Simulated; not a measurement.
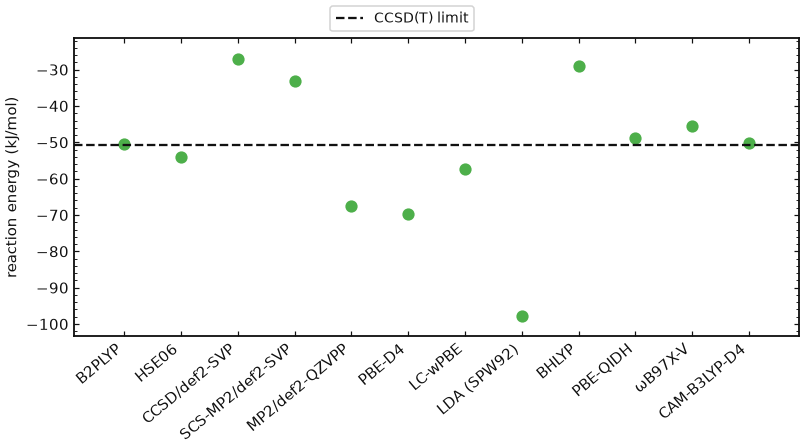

Electronic reaction energy of CHF₃ (FC(F)F) + HO ([OH]) [doublet] → CF₃ (F[C](F)F) [doublet] + H₂O (O) (SMILES in brackets) at several levels (functionals in def2-TZVPP unless a basis is named), isolated molecules at PBE0-D4 triple-zeta geometries, minima by their frequencies, no zero-point or thermal terms. The line is frozen-core CCSD(T) at the basis limit (MP2 extrapolated from triple and quadruple zeta, plus CCSD(T) less MP2 in a smaller set). B2PLYP and PBE-QIDH hold a correlation term that converges slowly with the basis, so part of the distance to the limit is basis error. No dispersion term is added to B2PLYP, HSE06, LC-wPBE, BHLYP and PBE-QIDH. The distance of CCSD/def2-SVP, SCS-MP2/def2-SVP and MP2/def2-QZVPP to the limit includes basis error. The limit lies 8.3 kJ/mol from CCSD(T)/def2-TZVPP, so the line itself is uncertain by a part of that.

> Which level comes closest to the line (CCSD(T) limit), and which misses most?

Closest B2PLYP (−50.5 kJ/mol), against −50.7 kJ/mol; farthest LDA (SPW92) (−97.7 kJ/mol).

> What range do the values span, the line included?

From −97.7 kJ/mol (LDA (SPW92)) to −27.0 kJ/mol (CCSD/def2-SVP).
